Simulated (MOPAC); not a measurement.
# A workflow on C2H5ClGeO (SMILES O=C[CH](Cl)[GeH3])

Aim: a geometry optimisation (singlet C2H5ClGeO, PM6), then vibrational wavenumbers (singlet C2H5ClGeO, PM6), then the charge distribution (singlet C2H5ClGeO, PM6), then a single-point energy (doublet C2H5ClGeO+, PM6), then a geometry optimisation (doublet C2H5ClGeO+, PM6) of C2H5ClGeO. 

The calculation is run with MOPAC 23.2.5.

4 further runs of the same task are left out: 2 that didn't finish, 2 set aside as unsound or not needed.

## (1) Starting point

The species is C2H5ClGeO (10 atoms), meant as a singlet with charge 0. As SMILES, `O=C[CH](Cl)[GeH3]`. All atoms were displaced at random from a relaxed shape. The run starts from this shape.

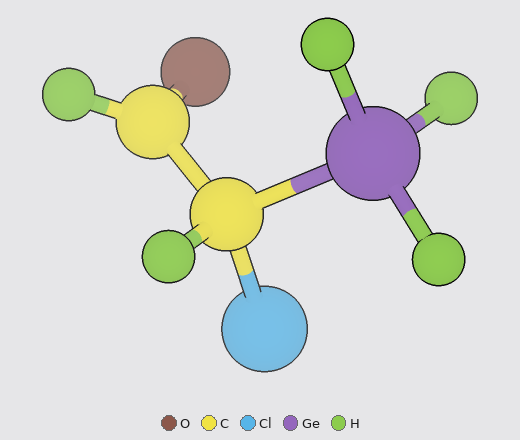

The structure, seen from a chosen angle (oxygen brown, carbon yellow, chlorine blue, germanium purple, hydrogen green).

## (2) A geometry optimisation at PM6 (COSMO water) (run 1)

Input file run.mop:

```
PM6 EPS=78.4 PRECISE GNORM=0.1 EF CYCLES=300 AUX(PRECISION=6) THREADS=1
job C2H5ClGeO

O     -1.460855     1.048430     1.092397
C     -0.349143     0.753629     1.303914
C      0.180773    -0.401508     0.562739
Cl    -0.688222    -1.855388     0.899627
Ge     0.262851    -0.151371    -1.379101
H      0.164639     1.353526     1.961018
H      1.209501    -0.575871     0.959896
H     -1.140255     0.061024    -1.898228
H      1.122766     1.261410    -1.602966
H      0.877147    -1.422812    -2.008993
```

Launch:

```
$ mopac run.mop
```

run.out:

```text
MOPAC v23.2.5
PM6 CALCULATION RESULTS

 *  PM6        - The PM6 Hamiltonian to be used
 *  EPS=78.4   - USE COSMO IMPLICIT SOLVATION MODEL
 *  PRECISE    - TIGHTER CRITERIA TO BE USED
 *  EF         - USE EF ROUTINE FOR MINIMUM SEARCH
 *  THREADS=1  - MULTI-THREADING NOT USED
 *  CYCLES=    - DO A MAXIMUM OF 300 STEPS
 *  GNORM      - EXIT WHEN GRADIENT NORM DROPS BELOW 0.100
 *  AUX        - OUTPUT AUXILIARY INFORMATION
PM6 EPS=78.4 PRECISE GNORM=0.1 EF CYCLES=300 AUX(PRECISION=6) THREADS=1
 job C2H5ClGeO

   ATOM   CHEMICAL          X               Y               Z
  NUMBER   SYMBOL      (ANGSTROMS)     (ANGSTROMS)     (ANGSTROMS)

     1       O         -1.46085500  *   1.04843000  *   1.09239700  *
     2       C         -0.34914300  *   0.75362900  *   1.30391400  *
     3       C          0.18077300  *  -0.40150800  *   0.56273900  *
     4      Cl         -0.68822200  *  -1.85538800  *   0.89962700  *
     5      Ge          0.26285100  *  -0.15137100  *  -1.37910100  *
     6       H          0.16463900  *   1.35352600  *   1.96101800  *
     7       H          1.20950100  *  -0.57587100  *   0.95989600  *
     8       H         -1.14025500  *   0.06102400  *  -1.89822800  *
     9       H          1.12276600  *   1.26141000  *  -1.60296600  *
    10       H          0.87714700  *  -1.42281200  *  -2.00899300  *

          CARTESIAN COORDINATES

    NO.       ATOM           X           Y           Z

     1         O         -1.4609      1.0484      1.0924
     2         C         -0.3491      0.7536      1.3039
     3         C          0.1808     -0.4015      0.5627
     4        Cl         -0.6882     -1.8554      0.8996
     5        Ge          0.2629     -0.1514     -1.3791
     6         H          0.1646      1.3535      1.9610
     7         H          1.2095     -0.5759      0.9599
     8         H         -1.1403      0.0610     -1.8982
     9         H          1.1228      1.2614     -1.6030
    10         H          0.8771     -1.4228     -2.0090

           Empirical Formula: C2 H5 O Cl Ge  =    10 atoms

      MOLECULAR POINT GROUP   :   C1

      RHF CALCULATION, NO. OF DOUBLY OCCUPIED LEVELS = 15

          Geometry optimization using EF

          DIAGONAL MATRIX USED AS START HESSIAN

 CYCLE:     1 TIME:   0.016 TIME LEFT:  2.00D  GRAD.:   180.390 HEAT: -14.84381
 CYCLE:     2 TIME:   0.008 TIME LEFT:  2.00D  GRAD.:   210.966 HEAT: -17.53075
 CYCLE:     3 TIME:   0.008 TIME LEFT:  2.00D  GRAD.:    98.242 HEAT: -23.70807
 CYCLE:     4 TIME:   0.016 TIME LEFT:  2.00D  GRAD.:   113.216 HEAT: -23.93722
 CYCLE:     5 TIME:   0.008 TIME LEFT:  2.00D  GRAD.:    92.093 HEAT: -26.59167
 CYCLE:     6 TIME:   0.008 TIME LEFT:  2.00D  GRAD.:    47.246 HEAT: -28.22072
 CYCLE:     7 TIME:   0.016 TIME LEFT:  2.00D  GRAD.:    43.378 HEAT: -28.73096
 CYCLE:     8 TIME:   0.008 TIME LEFT:  2.00D  GRAD.:    22.489 HEAT: -29.57019
 CYCLE:     9 TIME:   0.016 TIME LEFT:  2.00D  GRAD.:    11.779 HEAT: -29.77721
 CYCLE:    10 TIME:   0.008 TIME LEFT:  2.00D  GRAD.:     6.418 HEAT: -29.89656
 CYCLE:    11 TIME:   0.008 TIME LEFT:  2.00D  GRAD.:     6.820 HEAT: -29.94189
 CYCLE:    12 TIME:   0.016 TIME LEFT:  2.00D  GRAD.:     7.681 HEAT: -30.04537
 CYCLE:    13 TIME:   0.008 TIME LEFT:  2.00D  GRAD.:     7.406 HEAT: -30.14546
 CYCLE:    14 TIME:   0.008 TIME LEFT:  2.00D  GRAD.:    12.436 HEAT: -30.26632
 CYCLE:    15 TIME:   0.016 TIME LEFT:  2.00D  GRAD.:    20.185 HEAT: -30.57227
 CYCLE:    16 TIME:   0.008 TIME LEFT:  2.00D  GRAD.:    26.809 HEAT: -31.07774
 CYCLE:    17 TIME:   0.016 TIME LEFT:  2.00D  GRAD.:    26.579 HEAT: -31.27400
 CYCLE:    18 TIME:   0.016 TIME LEFT:  2.00D  GRAD.:    13.145 HEAT: -31.52477
 CYCLE:    19 TIME:   0.008 TIME LEFT:  2.00D  GRAD.:     8.207 HEAT: -31.65875
 CYCLE:    20 TIME:   0.008 TIME LEFT:  2.00D  GRAD.:     9.468 HEAT: -31.81519
 CYCLE:    21 TIME:   0.008 TIME LEFT:  2.00D  GRAD.:     9.143 HEAT: -31.97349
 CYCLE:    22 TIME:   0.016 TIME LEFT:  2.00D  GRAD.:     5.171 HEAT: -32.08198
 CYCLE:    23 TIME:   0.008 TIME LEFT:  2.00D  GRAD.:     4.934 HEAT: -32.13121
 CYCLE:    24 TIME:   0.016 TIME LEFT:  2.00D  GRAD.:     6.631 HEAT: -32.14268
 CYCLE:    25 TIME:   0.016 TIME LEFT:  2.00D  GRAD.:     2.248 HEAT: -32.15496
 CYCLE:    26 TIME:   0.008 TIME LEFT:  2.00D  GRAD.:     2.748 HEAT: -32.17044
 CYCLE:    27 TIME:   0.008 TIME LEFT:  2.00D  GRAD.:     3.691 HEAT: -32.17835
 CYCLE:    28 TIME:   0.008 TIME LEFT:  2.00D  GRAD.:     2.331 HEAT: -32.18904
 CYCLE:    29 TIME:   0.016 TIME LEFT:  2.00D  GRAD.:     1.635 HEAT: -32.19982
 CYCLE:    30 TIME:   0.008 TIME LEFT:  2.00D  GRAD.:     2.024 HEAT: -32.21015
 CYCLE:    31 TIME:   0.008 TIME LEFT:  2.00D  GRAD.:     0.824 HEAT: -32.21680
 CYCLE:    32 TIME:   0.016 TIME LEFT:  2.00D  GRAD.:     0.898 HEAT: -32.21675
 CYCLE:    33 TIME:   0.008 TIME LEFT:  2.00D  GRAD.:     0.898 HEAT: -32.21741
 CYCLE:    34 TIME:   0.008 TIME LEFT:  2.00D  GRAD.:     0.446 HEAT: -32.21839
 CYCLE:    35 TIME:   0.016 TIME LEFT:  2.00D  GRAD.:     0.340 HEAT: -32.21853
 CYCLE:    36 TIME:   0.008 TIME LEFT:  2.00D  GRAD.:     0.259 HEAT: -32.22210
 CYCLE:    37 TIME:   0.008 TIME LEFT:  2.00D  GRAD.:     0.195 HEAT: -32.22243
 CYCLE:    38 TIME:   0.031 TIME LEFT:  2.00D  GRAD.:     0.130 HEAT: -32.22270
 CYCLE:    39 TIME:   0.016 TIME LEFT:  2.00D  GRAD.:     0.118 HEAT: -32.22678
 CYCLE:    40 TIME:   0.047 TIME LEFT:  2.00D  GRAD.:     0.103 HEAT: -32.22679

     TRUST RADIUS NOW LESS THAN  0.00010 OPTIMIZATION TERMINATING
      THE GEOMETRY MAY NOT BE COMPLETELY OPTIMIZED
      (TO CONTINUE, ADD 'LET DDMIN=0.0' TO THE KEYWORD LINE)

 -------------------------------------------------------------------------------
 PM6 EPS=78.4 PRECISE GNORM=0.1 EF CYCLES=300 AUX(PRECISION=6) THREADS=1
 job C2H5ClGeO

     GEOMETRY OPTIMISED USING EIGENVECTOR FOLLOWING (EF).
     SCF FIELD WAS ACHIEVED

                              PM6 CALCULATION

          FINAL HEAT OF FORMATION =        -32.22679 KCAL/MOL =    -134.83688 KJ/MOL
          VAN DER WAALS AREA      =        136.80 SQUARE ANGSTROMS

          DIELECTRIC ENERGY       =         -0.54545 EV
          COSMO AREA              =        136.80 SQUARE ANGSTROMS
          COSMO VOLUME            =        132.22 CUBIC ANGSTROMS

          GRADIENT NORM           =          0.10265          =       0.03246 PER ATOM
          IONIZATION POTENTIAL    =         10.465921 EV
          HOMO LUMO ENERGIES (EV) =        -10.466 -0.399
          NO. OF FILLED LEVELS    =         15
          MOLECULAR WEIGHT        =        153.1039         POINT GROUP:  C1

          MOLECULAR DIMENSIONS (Angstroms)

            Atom       Atom       Distance
            H    10    O     1     4.92992
            H     9   Cl     4     4.06639
            H     8    H     7     3.60188

          SCF CALCULATIONS        =         58

          WALL-CLOCK TIME         =      0.555 SECONDS
          COMPUTATION TIME        =      0.504 SECONDS

   ATOM   CHEMICAL          X               Y               Z
  NUMBER   SYMBOL      (ANGSTROMS)     (ANGSTROMS)     (ANGSTROMS)

     1       O         -1.54037179  *   0.85555055  *   1.59746632  *
     2       C         -0.41029780  *   0.83771061  *   1.14263194  *
     3       C          0.19434078  *  -0.39029942  *   0.53420253  *
     4      Cl         -0.83071694  *  -1.80782400  *   0.86337919  *
     5      Ge          0.36808714  *  -0.15065752  *  -1.41952643  *
     6       H          0.23468625  *   1.73625690  *   1.16579918  *
     7       H          1.20324823  *  -0.59291432  *   0.98573393  *
     8       H         -1.04453767  *   0.01977674  *  -1.96769661  *
     9       H          1.23383812  *   1.08594974  *  -1.63863866  *
    10       H          1.03967857  *  -1.42041811  *  -1.93345650  *

                             CARTESIAN COORDINATES

   1    O       -1.540371794     0.855550553     1.597466321
   2    C       -0.410297797     0.837710610     1.142631937
   3    C        0.194340785    -0.390299419     0.534202533
   4   Cl       -0.830716943    -1.807823996     0.863379188
   5   Ge        0.368087141    -0.150657517    -1.419526432
   6    H        0.234686246     1.736256899     1.165799182
   7    H        1.203248235    -0.592914316     0.985733927
   8    H       -1.044537673     0.019776739    -1.967696607
   9    H        1.233838120     1.085949743    -1.638638661
  10    H        1.039678570    -1.420418115    -1.933456495

           Empirical Formula: C2 H5 O Cl Ge  =    10 atoms

      MOLECULAR POINT GROUP   :   C1

                  EIGENVALUES
 -32.16522 -27.58384 -25.44530 -21.08220 -19.11320 -17.31122 -15.78453 -15.43196
 -14.35174 -12.93345 -12.14836 -11.99741 -11.39679 -10.85170 -10.46592  -0.39859
   0.38431   0.55362   2.41340   2.46417   2.74886   3.26030   3.90944   4.66230
   4.99657  88.66491  88.71461  88.82095  89.23068  89.24992

              NET ATOMIC CHARGES AND DIPOLE CONTRIBUTIONS

  ATOM NO.   TYPE          CHARGE      No. of ELECS.   s-Pop       p-Pop       d-Pop
    1          O          -0.556519        6.5565     1.85044     4.70608
    2          C           0.445099        3.5549     1.14149     2.41341
    3          C          -0.319038        4.3190     1.15719     3.16184
    4         Cl          -0.145727        7.1457     1.98965     5.14893     0.00714
    5         Ge          -0.176985        4.1770     1.20931     2.96768
    6          H           0.147797        0.8522     0.85220
    7          H           0.227106        0.7729     0.77289
    8          H           0.124584        0.8754     0.87542
    9          H           0.122381        0.8776     0.87762
   10          H           0.131302        0.8687     0.86870
 DIPOLE           X         Y         Z       TOTAL
 POINT-CHG.     5.446     1.836    -3.501     6.729
 HYBRID        -0.395    -0.341     0.562     0.767
 SUM            5.051     1.494    -2.939     6.032

          ATOMIC ORBITAL ELECTRON POPULATIONS

     Atom    s        px        py        pz      x^2-y^2     xz        z^2       yz        xy
    1  O   1.85044   1.35312   1.88306   1.46990
    2  C   1.14149   0.83231   0.94655   0.63455
    3  C   1.15719   1.08256   0.94045   1.13884
    4 Cl   1.98965   1.72548   1.46072   1.96274   0.00166   0.00055   0.00114   0.00116   0.00264
    5 Ge   1.20931   1.07956   1.08194   0.80618
    6  H   0.85220
    7  H   0.77289
    8  H   0.87542
    9  H   0.87762
   10  H   0.86870

 *                    *
 * JOB ENDED NORMALLY *
 *                    *

 TOTAL JOB TIME:             0.56 SECONDS

 == MOPAC DONE ==
```

It took 0.58 s on 1 thread of Arm Neoverse N1, shared host.

The path in brief:

```
step  energy from the first frame kept (eV)  largest force (eV/Å)
   0                                 0.0000                5.8696
   2                                -0.3844                2.6623
   4                                -0.5094                2.7149
   6                                -0.6022                0.9995
   8                                -0.6476                0.2464
  10                                -0.6547                0.1430
  12                                -0.6635                0.2052
  14                                -0.6821                0.5669
  16                                -0.7125                0.9263
  18                                -0.7292                0.2436
  20                                -0.7428                0.2931
  22                                -0.7497                0.1510
  24                                -0.7507                0.0437
  26                                -0.7517                0.0990
  28                                -0.7526                0.0493
  30                                -0.7534                0.0150
  32                                -0.7534                0.0242
  34                                -0.7534                0.0065
  36                                -0.7536                0.0055
  38                                -0.7538                0.0030
  39                                -0.7538                0.0022
```

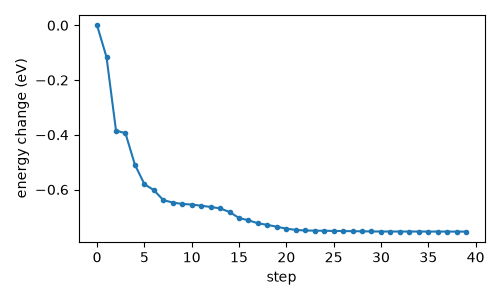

Energy along the run.

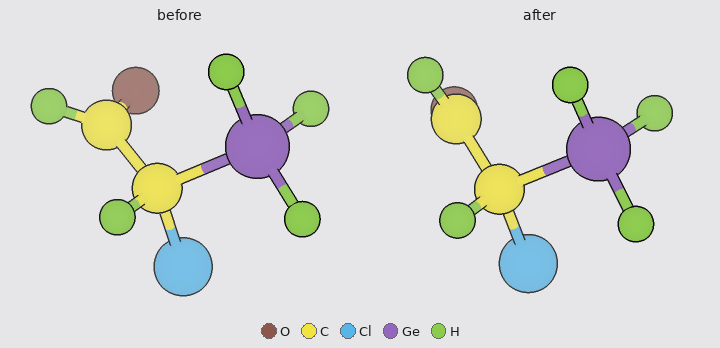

Before and after, at one scale.

After the run. Bond lengths: O1–C2 1.218 Å, C2–C3 1.498 Å, C3–Cl4 1.780 Å, C3–Ge5 1.976 Å, C2–H6 1.106 Å, C3–H7 1.124 Å, Ge5–H8 1.525 Å, Ge5–H9 1.525 Å, Ge5–H10 1.526 Å. Some angles: O1–C2–C3 122.6°, C2–C3–Cl4 110.2°, C2–C3–Ge5 109.7°, Cl4–C3–Ge5 109.3°, O1–C2–H6 121.4°, C3–C2–H6 116.0°, C2–C3–H7 110.3°, Cl4–C3–H7 107.4°, Ge5–C3–H7 109.9°, C3–Ge5–H8 106.7°.

## (3) The harmonic vibrations at PM6 (COSMO water) (run 2)

Input file run.mop:

```
FORCE THERMO(300,900,200) EPS=78.4 PM6 THREADS=1 AUX(PRECISION=6)
PM6 frequencies

O -1.540372 1 0.855551 1 1.597466 1
C -0.410298 1 0.837711 1 1.142632 1
C 0.194341 1 -0.390299 1 0.534203 1
Cl -0.830717 1 -1.807824 1 0.863379 1
Ge 0.368087 1 -0.150658 1 -1.419526 1
H 0.234686 1 1.736257 1 1.165799 1
H 1.203248 1 -0.592914 1 0.985734 1
H -1.044538 1 0.019777 1 -1.967697 1
H 1.233838 1 1.085950 1 -1.638639 1
H 1.039679 1 -1.420418 1 -1.933456 1
```

Launch:

```
$ mopac run.mop
```

run.out (excerpt; [...] marks lines left out):

```text
MOPAC v23.2.5
PM6 CALCULATION RESULTS
[...]
           Empirical Formula: C2 H5 O Cl Ge  =    10 atoms
      MOLECULAR POINT GROUP   :   C1
[...]
 DIPOLE           X         Y         Z       TOTAL
 POINT-CHG.     6.332    -1.532     1.687     6.730
 HYBRID        -0.571     0.237    -0.454     0.767
 SUM            5.761    -1.295     1.233     6.032
          GRADIENT NORM =   0.33021
[...]
         ENERGY IS NOT MEANINGFULL. ZERO POINT ENERGY PRINTED
[...]
 FREQUENCY            -3.35         Ge 5 -- H 10         +30.8% (-99.9%)      0.0%
[...]
 FREQUENCY            75.78         C  2 -- C  3         +18.9% (454.3%)      0.1%
[...]
 FREQUENCY          2253.49         Ge 5 -- H  9         +61.0% ( 79.0%)     99.9%
[...]
 FREQUENCY          2336.16         Ge 5 -- H  8         +39.0% ( 60.6%)     99.8%
[...]
 FREQUENCY          2622.07         C  3 -- H  7         +84.7% ( 92.9%)    100.0%
[...]
 FREQUENCY          2633.61         C  2 -- H  6         +83.5% ( 93.0%)     99.9%
[...]
 * JOB ENDED NORMALLY *
[...]
```

Wall time 0.64 s (1 thread of Arm Neoverse N1, shared host).

(Continued in part 2 of 2.)
